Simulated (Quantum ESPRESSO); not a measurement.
# Band gap under strain: honeycomb SiC monolayer

Runs of a honeycomb SiC monolayer, by PBE in Quantum ESPRESSO; each point is a run of its own.

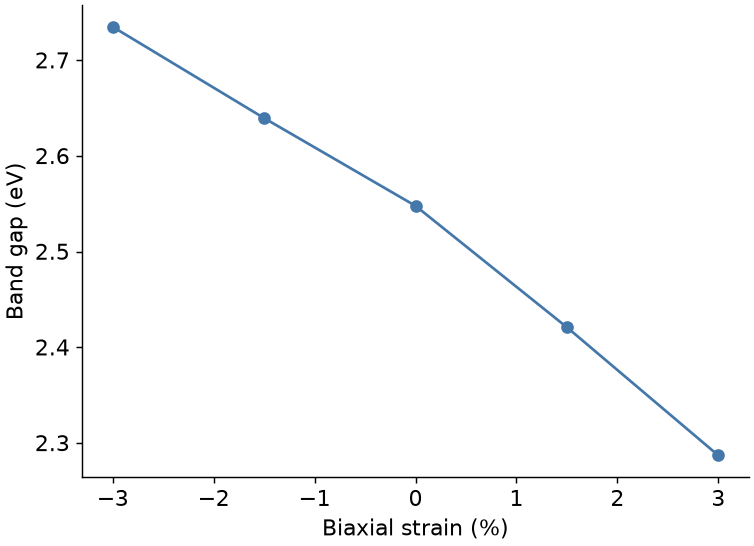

The gap is 2.55 eV in the starting cell, from which the strain counts, 2.73 eV at −3 % and 2.29 eV at +3 %. The gaps are taken between the mesh's k-points, so a finer mesh can make them a little smaller.

| Biaxial strain (%) | Band gap (eV) |
| --- | --- |
| −3 | 2.73 |
| −1.5 | 2.64 |
| 0 | 2.55 |
| 1.5 | 2.42 |
| 3 | 2.29 |

Unless a measurement is named, the values are calculated.

The run (Quantum ESPRESSO, whole script of 5 runs, PBE, SiC, k-mesh 12×12×1, cutoff 40 Ry) took 53 s on 2 MPI ranks of Intel Xeon 6975P-C (Granite Rapids), shared host.

[This study's Quantum ESPRESSO runs used version 7.5.]
